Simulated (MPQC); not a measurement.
**AlH2Cl (SMILES [H][Al]([H])[Cl]): levels of theory compared**

Aim: a comparison of 6 runs (HF/STO-3G, HF/3-21G, HF/def2-SVP, PBE/6-31G*, PBE0/def2-SVP, MP2/def2-SVPD) of AlH2Cl. 

The calculation is run with MPQC 2.3.1.

3 further runs of the same task are left out: 1 that didn't finish, 2 set aside as unsound or not needed.

## Step 1: The structure to begin with

AlH2Cl has 4 atoms, charge 0, and is taken as a singlet. As SMILES, `[H][Al]([H])[Cl]`. The shape comes from GFN2-xTB, which is rough for such elements, and wasn't checked as a minimum.

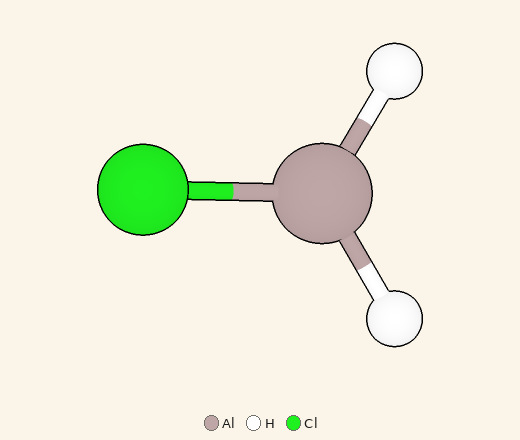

Viewed from a chosen angle; aluminium light grey, hydrogen white, chlorine green.

## Step 2: Energy and gradient at HF/STO-3G (run 1)

Input file job.in:

```
% emacs should use -*- KeyVal -*- mode
molecule<Molecule>: (
  symmetry = c1
  unit = angstrom
  { atoms geometry } = {
    Al [ 0.049780     0.082930    -0.002200 ]
    H  [ 1.587020     0.109500     0.013310 ]
    H  [ -0.651090     1.451440    -0.019500 ]
    Cl [ -0.985710    -1.643880     0.008400 ]
  }
)
basis<GaussianBasisSet>: (
  name = "STO-3G"
  molecule = $:molecule
  basisdir = "."
  puream = yes
)
mpqc: (
  checkpoint = no
  savestate = no
  restart = no
  do_energy = yes
  do_gradient = yes
  optimize = no
  mole<CLHF>: (
    molecule = $:molecule
    basis = $:basis
    total_charge = 0
    memory = 1000000000
    print_evals = yes
    print_npa = yes
    maxiter = 120
    value_accuracy = 1e-08
    guess_wavefunction<CLHF>: (
      molecule = $:molecule
      total_charge = 0
      memory = 1000000000
      value_accuracy = 1e-3
      basis<GaussianBasisSet>: (
        name = "STO-3G"
        molecule = $:molecule
      )
    )
  )
)
```

The basis set STO-3G is read from a file made from the Basis Set Exchange's data (not shown).

On the command line:

```
mpqc job.in > job.out
```

What it wrote:

```text
MPQC: Massively Parallel Quantum Chemistry
[...]
      CLSCF::init: total charge = 0
[...]
      nbasis = 20
[...]
      iter     1 energy = -694.3762945940 delta = 5.51929e-01
[...]
  LUMO is    17   A =   0.291897
  total scf energy = -694.8306073905
[...]
Value of the MolecularEnergy: -694.8306073905
  Gradient of the MolecularEnergy:
      1   -0.0400402800
      2   -0.0668467400
      3   -0.0000354788
      4    0.0310319957
      5    0.0092493723
      6    0.0003365434
      7   -0.0064817266
      8    0.0317640899
      9   -0.0002135648
     10    0.0154900109
     11    0.0258332778
     12   -0.0000874997
[...]
      symmetry = c1
[...]
```

Wall time 0.16 s (1 thread of Arm Neoverse V2, shared host).

## Step 3: Energy and gradient at HF/3-21G (run 2)

Input file input.in:

```
% emacs should use -*- KeyVal -*- mode
molecule<Molecule>: (
   symmetry = c1
   unit = bohr
   { atoms geometry } = {
      Al [ 0.09407057   0.15671499  -0.00415740 ]
      H  [ 2.99903315   0.20692501   0.02515225 ]
      H  [ -1.23038178   2.74282409  -0.03684966 ]
      Cl [ -1.86272194  -3.10648298   0.01587370 ]
   }
)
basis<GaussianBasisSet>: (
   name = "3-21G"
   molecule = $:molecule
   basisdir = "."
   puream = yes
)
mpqc: (
   checkpoint = no
   savestate = no
   restart = no
   do_energy = yes
   do_gradient = yes
   optimize = no
   mole<CLHF>: (
      molecule = $:molecule
      basis = $:basis
      total_charge = 0
      memory = 1000000000
      print_evals = yes
      print_npa = yes
      maxiter = 120
      value_accuracy = 1e-08
      guess_wavefunction<CLHF>: (
         molecule = $:molecule
         total_charge = 0
         memory = 1000000000
         value_accuracy = 1e-3
         basis<GaussianBasisSet>: (
            name = "3-21G"
            molecule = $:molecule
         )
      )
   )
)
```

The basis set 3-21G is read from a file made from the Basis Set Exchange's data (not shown).

On the command line:

```
mpqc -o input.out input.in
```

What it wrote:

```text
MPQC: Massively Parallel Quantum Chemistry
[...]
      CLSCF::init: total charge = 0
[...]
      nbasis = 30
[...]
      iter     1 energy = -698.2447818159 delta = 3.21532e-01
[...]
  LUMO is    17   A =   0.033932
  total scf energy = -699.0805536979
[...]
Value of the MolecularEnergy: -699.0805536979
  Gradient of the MolecularEnergy:
      1   -0.0350514588
      2   -0.0585088885
      3    0.0001683480
      4   -0.0162120340
      5    0.0058129930
      6   -0.0001307410
      7    0.0127495960
      8   -0.0115321221
      9    0.0002936743
     10    0.0385138968
     11    0.0642280176
     12   -0.0003312813
[...]
      symmetry = c1
[...]
```

Run time: 0.28 s. Hardware: 1 thread of Arm Neoverse V2, shared host.

## Step 4: Energy and forces at HF/def2-SVP (run 3)

job.in: that of step 2 with these lines changed.

```diff
@@ -5,6 +5,6 @@
   { atoms geometry } = {
-    Al [ 0.049780     0.082930    -0.002200 ]
-    H  [ 1.587020     0.109500     0.013310 ]
-    H  [ -0.651090     1.451440    -0.019500 ]
-    Cl [ -0.985710    -1.643880     0.008400 ]
+    Al [ 0.049780       0.082930      -0.002200 ]
+    H  [ 1.587020       0.109500       0.013310 ]
+    H  [ -0.651090       1.451440      -0.019500 ]
+    Cl [ -0.985710      -1.643880       0.008400 ]
   }
@@ -12,3 +12,3 @@
 basis<GaussianBasisSet>: (
-  name = "STO-3G"
+  name = "def2-SVP"
   molecule = $:molecule
```

The basis set def2-SVP is read from a file made from the Basis Set Exchange's data (not shown).

On the command line:

```
mpqc job.in > job.out
```

What it wrote:

```text
MPQC: Massively Parallel Quantum Chemistry
[...]
      CLSCF::init: total charge = 0
[...]
      nbasis = 20
[...]
      iter     1 energy = -694.3762945940 delta = 5.51929e-01
[...]
  LUMO is    17   A =   0.051687
  total scf energy = -702.4143333661
[...]
Value of the MolecularEnergy: -702.4143333661
  Gradient of the MolecularEnergy:
      1   -0.0180340578
      2   -0.0301295216
      3   -0.0000411514
      4   -0.0111793585
      5    0.0050320634
      6   -0.0000666555
      7    0.0096899507
      8   -0.0074618331
      9    0.0002391348
     10    0.0195234655
     11    0.0325592913
     12   -0.0001313278
[...]
      symmetry = c1
[...]
```

It took 1.3 s on 1 thread of Arm Neoverse V2, shared host.

Runs 4 to 5 aren't shown in full; the table further down has their settings and results.

## Step 5: Energy and forces at MP2/def2-SVPD (run 6)

Input file job.in:

```
molecule<Molecule>: (
    symmetry = c1
    unit = angstrom
    { atoms geometry } = {
        Al [ 0.049780 0.082930 -0.002200 ]
        H  [ 1.587020 0.109500 0.013310 ]
        H  [ -0.651090 1.451440 -0.019500 ]
        Cl [ -0.985710 -1.643880 0.008400 ]
    }
)
basis<GaussianBasisSet>: (
    name = "def2-SVPD"
    molecule = $:molecule
    basisdir = "."
    puream = yes
)
mpqc: (
    checkpoint = no
    savestate = no
    restart = no
    do_energy = yes
    do_gradient = yes
    optimize = no
    mole<MBPT2>: (
        molecule = $:molecule
        basis = $:basis
        memory = 1000000000
        method = mp
        nfzc = 10
        reference<CLHF>: (
            molecule = $:molecule
            basis = $:basis
            total_charge = 0
            memory = 1000000000
            print_evals = yes
            maxiter = 120
            value_accuracy = 1e-08
            guess_wavefunction<CLHF>: (
                molecule = $:molecule
                total_charge = 0
                memory = 1000000000
                value_accuracy = 1e-3
                basis<GaussianBasisSet>: (
                    name = "3-21G"
                    molecule = $:molecule
                )
            )
        )
    )
)
```

The basis set def2-SVPD is read from a file made from the Basis Set Exchange's data (not shown).

On the command line:

```
mpqc job.in > job.out
```

What it wrote:

```text
MPQC: Massively Parallel Quantum Chemistry
[...]
      CLSCF::init: total charge = 0
[...]
      nbasis = 30
[...]
      iter     1 energy = -698.2447818567 delta = 3.21532e-01
[...]
  LUMO is    17   A =   0.046284
  total scf energy = -702.4224904024
[...]
  MP2 correlation energy [au]:         -0.214877217936
  MP2 energy [au]:                   -702.637367620292
[...]
Value of the MolecularEnergy: -702.6373676203
  Gradient of the MolecularEnergy:
      1   -0.0202539040
      2   -0.0338298920
      3    0.0000025691
      4   -0.0111311092
      5    0.0047606249
      6   -0.0000710179
      7    0.0094282125
      8   -0.0075478482
      9    0.0002302320
     10    0.0219568006
     11    0.0366171153
     12   -0.0001617831
[...]
        symmetry = c1
[...]
```

Wall time 11 s (1 thread of Arm Neoverse V2, shared host); peak memory 0.44 GiB.

## Step 6: The series

```csv
run,level,starting guess,integration grid,energy (Eh),HOMO energy (eV),LUMO energy (eV),HOMO–LUMO gap (eV),wall time
1,HF/STO-3G,STO-3G,–,-694.830607,-9.39,7.94,17.34,0.16 s
2,HF/3-21G,3-21G,–,-699.080554,-11.68,0.92,12.61,0.28 s
3,HF/def2-SVP,STO-3G,–,-702.414333,-11.61,1.41,13.02,1.3 s
4,PBE/6-31G* (spherical functions),huckel STO-3G,xfine,-703.496635,-7.16,-2.25,4.91,10 s
5,PBE0/def2-SVP,STO-3G,xfine,-703.382006,-8.40,-1.39,7.01,11 s
6,MP2/def2-SVPD,3-21G,–,-702.637368,-11.68,1.26,12.94,11 s
```

## Step 7: Summary of results

```
                                           quantity          value
                                run 6: total energy  -702.63737 Eh
         run 6: HOMO energy (Hartree–Fock orbitals)      -11.68 eV
         run 6: LUMO energy (Hartree–Fock orbitals)        1.26 eV
       run 6: HOMO–LUMO gap (Hartree–Fock orbitals)       12.94 eV
run 6: correlation energy (10 core orbitals frozen)     -214.9 mEh
                    run 6: largest force on an atom     2.196 eV/Å
```

What this shows: Over runs 1, 2, 3, 4, 5 the HOMO–LUMO gap runs from 4.91 eV (PBE/6-31G*) to 17.34 eV (HF/STO-3G). The two ends differ in method and basis. Totals of different functionals can't be ranked against each other. In run 1 the basis is minimal, so the values are rough. All runs together took 35 s, the longest 11 s.
